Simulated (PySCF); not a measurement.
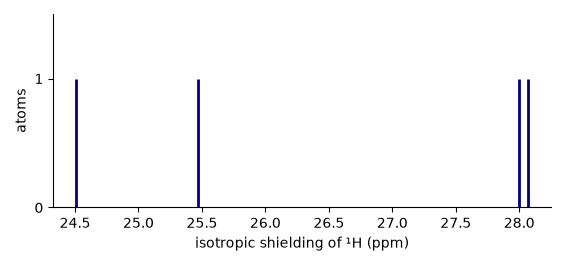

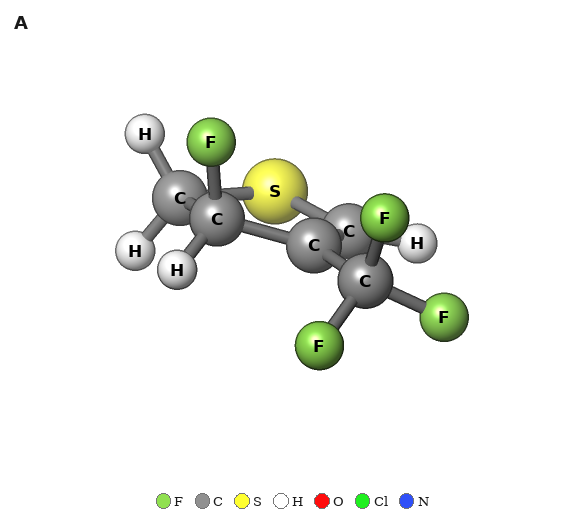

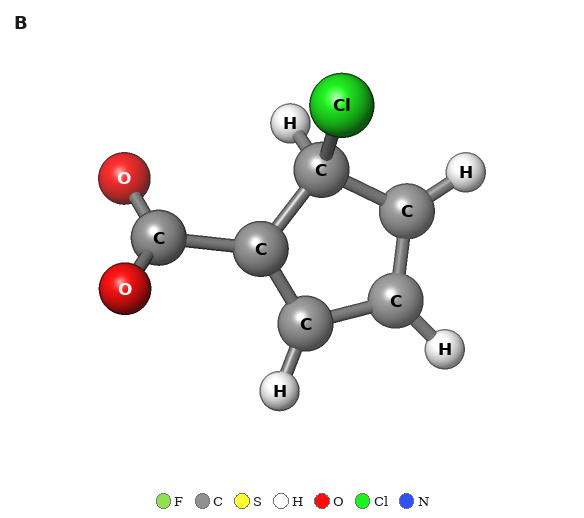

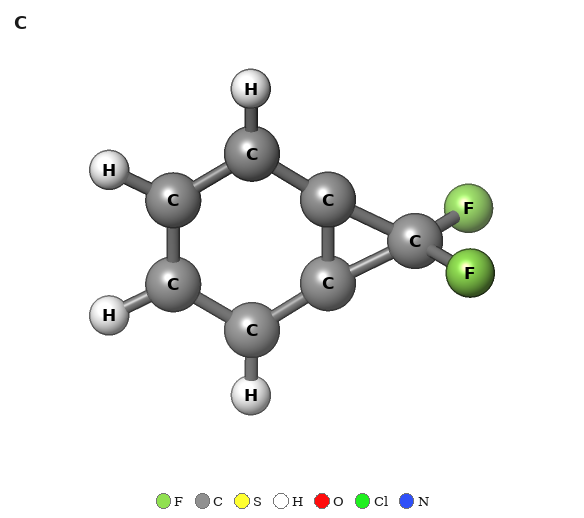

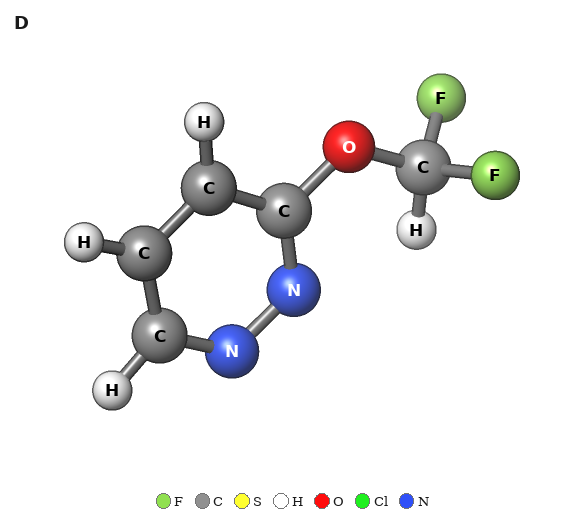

The sticks are computed shieldings of one of the molecules, for one fixed geometry (GFN2-xTB) with near-equal lines merged to their mean. Low shielding means a high chemical shift. Method: GIAO PBE0/pcSseg-1 NMR shielding, non-relativistic, gas phase (PySCF 2.14.0).

> Which molecule gives this pattern?

A, `F[C@H]1CSC=C1C(F)(F)F`. Its 4 H atoms give lines at 24.51, 25.47, 28.00, 28.07 ppm.

Run times: 4 timed runs behind this (PBE0/pcSseg-1 NMR shielding; inputs of 13 to 14 atoms) took 22 to 32 s of wall time each, on one thread of AMD EPYC 9R14 or Intel Xeon Platinum 8488C. The hosts were shared with other jobs.
